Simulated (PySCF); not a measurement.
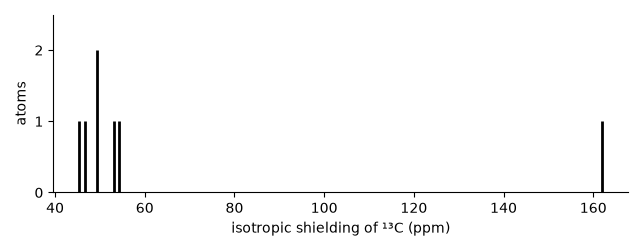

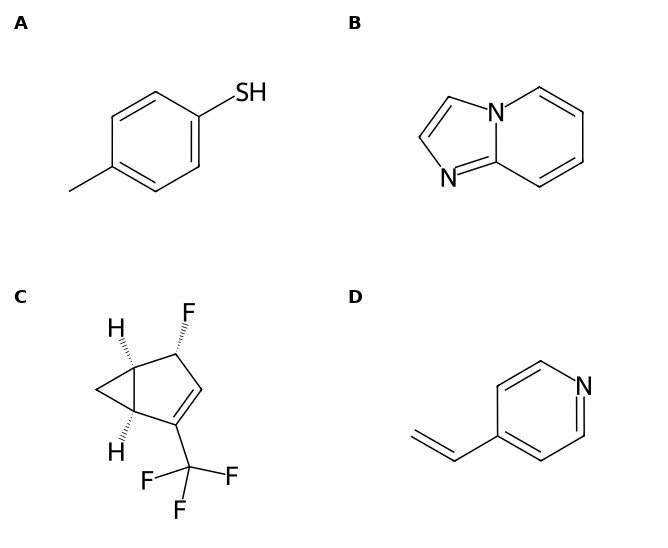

The sticks are computed shieldings of one of the molecules, for one fixed geometry (PBE0-D3(BJ)/def2-SVP) with near-equal lines merged to their mean. Low shielding means a high chemical shift. Method: GIAO PBE0/pcSseg-1 NMR shielding, non-relativistic, gas phase (PySCF 2.14.0).

Question: Which molecule gives this pattern?

Answer: A, `Cc1ccc(S)cc1`. Its 7 C atoms give lines at 45.4, 46.7, 49.3 (2 atoms), 53.0, 54.2, 161.9 ppm.

Run times: 4 timed runs behind this (PBE0/pcSseg-1 NMR shielding; inputs of 15 to 17 atoms) took 21 to 60 s of wall time each, on one thread (processor not recorded).
